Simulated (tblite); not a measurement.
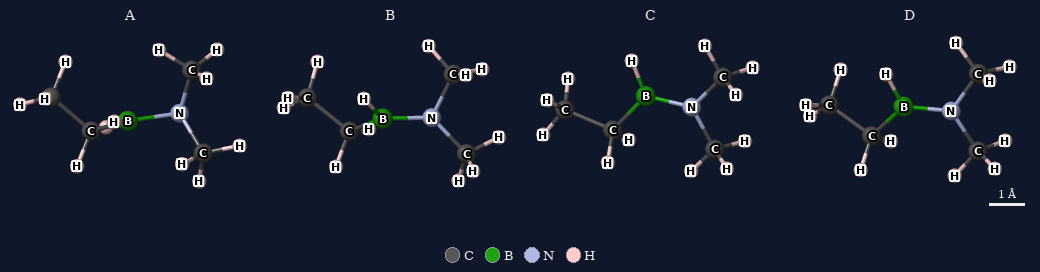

4 geometries from one relaxation of C4H12BN, in shuffled order. A ball-and-stick model, seen at a tilt.

Theory: GFN2-xTB geometry optimisation, gas phase (tblite 0.8.0). 

Order the frames from highest to lowest energy.

Answer. A, B, D, C. They are steps 0, 26, 42, 108, at +181.9 kJ/mol, +89.7 kJ/mol, +22.9 kJ/mol relative to the last. An H atom moves most after the best rigid fit: 1.90 Å. By element the largest moves are H 1.90 Å, C 0.77 Å, B 0.72 Å, N 0.66 Å. Some distances before and after: B–N 1.544 → 1.383 Å, C–H 1.124 → 1.086 Å, B–H 1.190 → 1.174 Å, C–N 1.460 → 1.445 Å. Bond angles that change, for instance: B–N–C 104.8° → 125.3°, B–N–C 105.0° → 123.6°, C–C–B 104.8° → 114.1°. Among other motions, groups turn about B–C by about 50°. The energy falls by 181.9 kJ/mol in 108 geometry steps.

Cost: the GFN2-xTB geometry optimisation behind this (18 atoms in its input) took 0.48 s (wall time) on one thread of Arm Neoverse V2, with a peak memory of 0.18 GiB. The host was shared with other jobs, which can slow a run.
